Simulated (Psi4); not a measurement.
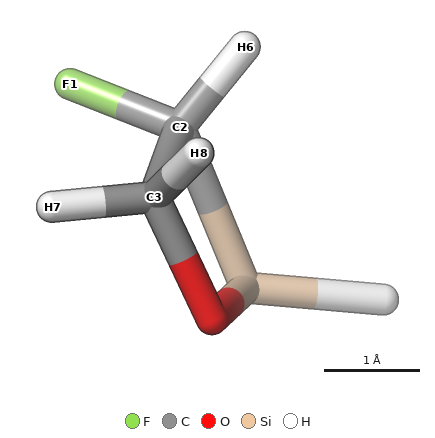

Fig. 1: The structure (stick view, seen at a tilt; atoms are numbered from 1 in the order of the input). Bond lengths as drawn: C–C 1.54 Å, C–F 1.38 Å, C–H 1.09 Å, C–O 1.44 Å, C–Si 1.90 Å, H–Si 1.49 Å and O–Si 1.67 Å.

## Run report: C$_{2}$H$_{4}$FOSi, single-point calculation

C$_{2}$H$_{4}$FOSi, multiplicity 2, computed with MP2/def2-SVP, UHF (Psi4 1.11).

**The input (c2h4fosi.in)**
```
memory 1.6 GB

molecule molecule1 {
  0 2
  F     -1.820400    -0.327800    -0.810900
  C     -0.876100    -0.083100     0.166900
  C      0.290700    -1.089800     0.153300
  O      1.429900    -0.216400    -0.011900
  Si     0.510300     1.162100    -0.206800
  H     -1.390500    -0.023800     1.127800
  H      0.197300    -1.773400    -0.695500
  H      0.400800    -1.665100     1.076000
  H      0.820800     2.228700     0.780400
  symmetry c1
}

set {
  basis           def2-SVP
  reference       uhf
  num_frozen_docc 9
}

E, wfn = energy("mp2", return_wfn=True)
```

Launched with:
```bash
psi4 -n 1 c2h4fosi.in c2h4fosi.out
```

**What the program printed**
```
Psi4 1.11 release

    SCF Algorithm Type (re)set to DF.

   => Loading Basis Set <=

    Name: DEF2-SVP
    Role: ORBITAL
    Keyword: BASIS

         ---------------------------------------------------------
                                   SCF
                              UHF Reference
                        1 Threads,   1525 MiB Core
         ---------------------------------------------------------

  ==> Geometry <==

    Molecular point group: c1
    Full point group: C1

    Geometry (in Angstrom), charge = 0, multiplicity = 2:

       Center              X                  Y                   Z               Mass
    ------------   -----------------  -----------------  -----------------  -----------------
         F           -1.771685256878    -0.410270658399    -0.643509831432    18.998403162730
         C           -0.827385256878    -0.165570658399     0.334290168568    12.000000000000
         C            0.339414743122    -1.172270658399     0.320690168568    12.000000000000
         O            1.478614743122    -0.298870658399     0.155490168568    15.994914619570
         SI           0.559014743122     1.079629341601    -0.039409831432    27.976926534650
         H           -1.341785256878    -0.106270658399     1.295190168568     1.007825032230
         H            0.246014743122    -1.855870658399    -0.528109831432     1.007825032230
         H            0.449514743122    -1.747570658399     1.243390168568     1.007825032230
         H            0.869514743122     2.146229341601     0.947790168568     1.007825032230

  Running in c1 symmetry.

  Rotational constants: A =      0.24413  B =      0.12281  C =      0.09045 [cm^-1]
  Rotational constants: A =   7318.77019  B =   3681.65601  C =   2711.55365 [MHz]
  Nuclear repulsion =  229.373594394910896

  Charge       = 0
  Multiplicity = 2
  Electrons    = 47
  Nalpha       = 24
  Nbeta        = 23

  ==> Algorithm <==

  SCF Algorithm Type is DF.
  DIIS enabled.
  MOM disabled.
  Fractional occupation disabled.
  Guess Type is SAD.
  Energy threshold   = 1.00e-08
  Density threshold  = 1.00e-08
  Integral threshold = 1.00e-12

  ==> Primary Basis <==

  Basis Set: DEF2-SVP
    Blend: DEF2-SVP
    Number of shells: 44
    Number of basis functions: 94
    Number of Cartesian functions: 99
    Spherical Harmonics?: true
    Max angular momentum: 2

   => Loading Basis Set <=

    Name: (DEF2-SVP AUX)
    Role: JKFIT
    Keyword: DF_BASIS_SCF

  ==> Integral Setup <==

  DFHelper Memory: AOs need 0.037 GiB; user supplied 1.118 GiB.
  SCF_SUBTYPE=INCORE selected. In-core MEM_DF algorithm will be used.
  Using in-core AOs.

  ==> MemDFJK: Density-Fitted J/K Matrices <==

    J tasked:                   Yes
    K tasked:                   Yes
    wK tasked:                   No
    Memory [MiB]:              1144
    Algorithm:                 Core
    Schwarz Cutoff:           1E-12
    Mask sparsity (%):       0.9507
    Fitting Condition:        1E-10

   => Auxiliary Basis Set <=

  Basis Set: (DEF2-SVP AUX)
    Blend: DEF2-UNIVERSAL-JKFIT
    Number of shells: 162
    Number of basis functions: 504
    Number of Cartesian functions: 599
    Spherical Harmonics?: true
    Max angular momentum: 4

  Minimum eigenvalue in the overlap matrix is 3.1029291485E-03.
  Reciprocal condition number of the overlap matrix is 5.3643435141E-04.
    Using symmetric orthogonalization.

  ==> Pre-Iterations <==

  SCF Guess: Superposition of Atomic Densities via on-the-fly atomic UHF (no occupation information).

   -------------------------
    Irrep   Nso     Nmo
   -------------------------
     A         94      94
   -------------------------
    Total      94      94
   -------------------------

  ==> Iterations <==

                           Total Energy        Delta E     RMS |[F,P]|

   @DF-UHF iter SAD:  -540.35032888432499   -5.40350e+02   0.00000e+00
   @DF-UHF iter   1:  -540.84580965264558   -4.95481e-01   4.52408e-03 ADIIS/DIIS
   @DF-UHF iter   2:  -540.92415921526197   -7.83496e-02   2.67827e-03 ADIIS/DIIS
   @DF-UHF iter   3:  -540.94866941026021   -2.45102e-02   5.61036e-04 ADIIS/DIIS
   @DF-UHF iter   4:  -540.95111234994238   -2.44294e-03   1.47481e-04 ADIIS/DIIS
   @DF-UHF iter   5:  -540.95133078262791   -2.18433e-04   5.74110e-05 DIIS
   @DF-UHF iter   6:  -540.95138060872921   -4.98261e-05   2.38498e-05 DIIS
   @DF-UHF iter   7:  -540.95139296438344   -1.23557e-05   1.03922e-05 DIIS
   @DF-UHF iter   8:  -540.95139475417511   -1.78979e-06   5.04342e-06 DIIS
   @DF-UHF iter   9:  -540.95139521977433   -4.65599e-07   1.52741e-06 DIIS
   @DF-UHF iter  10:  -540.95139526747323   -4.76989e-08   5.68420e-07 DIIS
   @DF-UHF iter  11:  -540.95139527376114   -6.28791e-09   2.36528e-07 DIIS
   @DF-UHF iter  12:  -540.95139527477988   -1.01875e-09   1.01907e-07 DIIS
   @DF-UHF iter  13:  -540.95139527496247   -1.82581e-10   4.16929e-08 DIIS
   @DF-UHF iter  14:  -540.95139527499293   -3.04681e-11   2.05098e-08 DIIS
   @DF-UHF iter  15:  -540.95139527500180   -8.86757e-12   9.66541e-09 DIIS
  Energy and wave function converged.

  ==> Post-Iterations <==

   @Spin Contamination Metric:   3.974456509E-03
   @S^2 Expected:                7.500000000E-01
   @S^2 Observed:                7.539744565E-01
   @S   Expected:                5.000000000E-01
   @S   Observed:                5.000000000E-01

    Orbital Energies [Eh]
    ---------------------

    Alpha Occupied:

       1A    -68.795824     2A    -26.275212     3A    -20.553144
       4A    -11.310013     5A    -11.301776     6A     -6.166924
       7A     -4.282050     8A     -4.273667     9A     -4.272767
      10A     -1.569530    11A     -1.355792    12A     -1.000969
      13A     -0.861626    14A     -0.745073    15A     -0.716409
      16A     -0.683089    17A     -0.648442    18A     -0.637117
      19A     -0.602002    20A     -0.574332    21A     -0.496752
      22A     -0.479936    23A     -0.442547    24A     -0.338640

    Alpha Virtual:

      25A      0.114373    26A      0.161516    27A      0.207628
      28A      0.217442    29A      0.231353    30A      0.265832
      31A      0.293578    32A      0.325528    33A      0.362887
      34A      0.412126    35A      0.494632    36A      0.584968
      37A      0.615357    38A      0.632202    39A      0.655037
      40A      0.686519    41A      0.696294    42A      0.713604
      43A      0.729697    44A      0.749278    45A      0.821262
      46A      0.844488    47A      0.854766    48A      0.883143
      49A      0.909495    50A      0.932663    51A      0.947171
      52A      1.014222    53A      1.111552    54A      1.136220
      55A      1.338911    56A      1.366088    57A      1.463876
      58A      1.484531    59A      1.517023    60A      1.609197
      61A      1.685416    62A      1.725987    63A      1.795974
      64A      1.835051    65A      1.854160    66A      1.884741
      67A      1.948199    68A      1.992004    69A      2.041206
      70A      2.077875    71A      2.123876    72A      2.170708
      73A      2.195605    74A      2.252808    75A      2.322570
      76A      2.397124    77A      2.430135    78A      2.471641
      79A      2.605424    80A      2.663218    81A      2.824180
      82A      3.054192    83A      3.078996    84A      3.173512
      85A      3.247363    86A      3.339427    87A      3.372013
      88A      3.425757    89A      3.494055    90A      3.503179
      91A      3.708724    92A      3.744116    93A      3.790345
      94A      4.193860

    Beta Occupied:

       1A    -68.790206     2A    -26.275391     3A    -20.548556
       4A    -11.308184     5A    -11.302127     6A     -6.158204
       7A     -4.270496     8A     -4.269452     9A     -4.261611
      10A     -1.569658    11A     -1.346073    12A     -0.996097
      13A     -0.854972    14A     -0.734249    15A     -0.713156
      16A     -0.681034    17A     -0.633126    18A     -0.625220
      19A     -0.593863    20A     -0.558245    21A     -0.484140
      22A     -0.460788    23A     -0.426490

    Beta Virtual:

      24A      0.046973    25A      0.142283    26A      0.176443
      27A      0.214727    28A      0.231576    29A      0.248533
      30A      0.276582    31A      0.306244    32A      0.332543
      33A      0.373803    34A      0.423849    35A      0.539395
      36A      0.603621    37A      0.630411    38A      0.649363
      39A      0.668728    40A      0.703671    41A      0.711945
      42A      0.730666    43A      0.749644    44A      0.771881
      45A      0.826989    46A      0.853867    47A      0.858466
      48A      0.885352    49A      0.912624    50A      0.941118
      51A      0.959280    52A      1.023212    53A      1.125331
      54A      1.146937    55A      1.344267    56A      1.373344
      57A      1.466791    58A      1.485670    59A      1.524324
      60A      1.609462    61A      1.688136    62A      1.727730
      63A      1.798933    64A      1.843992    65A      1.863102
      66A      1.888783    67A      1.949255    68A      1.994576
      69A      2.042778    70A      2.078681    71A      2.125418
      72A      2.174641    73A      2.196279    74A      2.255179
      75A      2.324022    76A      2.405363    77A      2.433269
      78A      2.474823    79A      2.606671    80A      2.664804
      81A      2.825154    82A      3.062206    83A      3.079705
      84A      3.174615    85A      3.252502    86A      3.342397
      87A      3.375889    88A      3.434144    89A      3.494201
      90A      3.503423    91A      3.709530    92A      3.746416
      93A      3.791078    94A      4.194010

    Final Occupation by Irrep:
              A
    DOCC [    23 ]
    SOCC [     1 ]
    NA   [    24 ]
    NB   [    23 ]

  @DF-UHF Final Energy:  -540.95139527500180

   => Energetics <=

    Nuclear Repulsion Energy =            229.3735943949108957
    One-Electron Energy =               -1204.4050060226452388
    Two-Electron Energy =                 434.0800163527325140
    Total Energy =                       -540.9513952750018007

  UHF NO Occupations:
  HONO-2 :   22  A 1.9996951
  HONO-1 :   23  A 1.9985825
  HONO-0 :   24  A 1.0000000
  LUNO+0 :   25  A 0.0014175
  LUNO+1 :   26  A 0.0003049
  LUNO+2 :   27  A 0.0001745
  LUNO+3 :   28  A 0.0000407

Computation Completed

Properties will be evaluated at   0.000000,   0.000000,   0.000000 [a0]

Properties computed using the SCF density matrix

 Multipole Moments:

 ------------------------------------------------------------------------------------
     Multipole            Electronic (a.u.)      Nuclear  (a.u.)        Total (a.u.)
 ------------------------------------------------------------------------------------

 L = 1.  Multiply by 2.5417464519 to convert [e a0] to [Debye]
 Dipole X            :         -2.0547992            1.8999173           -0.1548819
 Dipole Y            :          1.2447692           -1.0565855            0.1881837
 Dipole Z            :         -2.9014920            3.3802248            0.4787328
 Magnitude           :                                                    0.5372025

 ------------------------------------------------------------------------------------

	total time  =          2 seconds =       0.03 minutes

  //>>>>>>>>>>>>>>>>>>>>>>>>>>>>>>>>>>>//
  //               DFMP2               //
  //<<<<<<<<<<<<<<<<<<<<<<<<<<<<<<<<<<<//

   => Loading Basis Set <=

    Name: (DEF2-SVP AUX)
    Role: RIFIT
    Keyword: DF_BASIS_MP2

	 --------------------------------------------------------
	                          DF-MP2
	      2nd-Order Density-Fitted Moller-Plesset Theory
	              UMP2 Wavefunction,   1 Threads

	 --------------------------------------------------------

	 --------------------------------------------------------
	                 NBF =    94, NAUX =   310
	 --------------------------------------------------------
	   CLASS    FOCC     OCC    AOCC    AVIR     VIR    FVIR
	   ALPHA       9      24      15      70      70       0
	    BETA       9      23      14      71      71       0
	 --------------------------------------------------------

	-----------------------------------------------------------
	 ==================> DF-MP2 Energies <====================
	-----------------------------------------------------------
	 Reference Energy          =    -540.9513952750018007 [Eh]
	 Singles Energy            =      -0.0000000000000000 [Eh]
	 Same-Spin Energy          =      -0.1803114579090850 [Eh]
	 Opposite-Spin Energy      =      -0.5283026953214823 [Eh]
	 Correlation Energy        =      -0.7086141532305673 [Eh]
	 Total Energy              =    -541.6600094282323425 [Eh]
	-----------------------------------------------------------
	 ================> DF-SCS-MP2 Energies <==================
	-----------------------------------------------------------
	 SCS Same-Spin Scale       =       0.3333333333333333 [-]
	 SCS Opposite-Spin Scale   =       1.2000000000000000 [-]
	 SCS Same-Spin Energy      =      -0.0601038193030283 [Eh]
	 SCS Opposite-Spin Energy  =      -0.6339632343857787 [Eh]
	 SCS Correlation Energy    =      -0.6940670536888071 [Eh]
	 SCS Total Energy          =    -541.6454623286906553 [Eh]
	-----------------------------------------------------------

	total time  =          1 seconds =       0.02 minutes

    Psi4 run time: 0:00:03.21
```

**Results in brief**

| quantity | value |
| --- | --- |
| outcome | converged |
| total energy | −541.660009 hartree |
| SCF energy | −540.951395 hartree |
| MP2 energy | −541.660009 hartree |
| correlation energy | −0.708614 hartree |
| basis functions | 94 |
| ⟨S²⟩ | 0.754 |
| hardware | 1 thread of AMD EPYC (Zen 3), 128 GiB of memory available, shared host |
| wall time | 4.5 s |
| peak memory | 0.23 GiB |
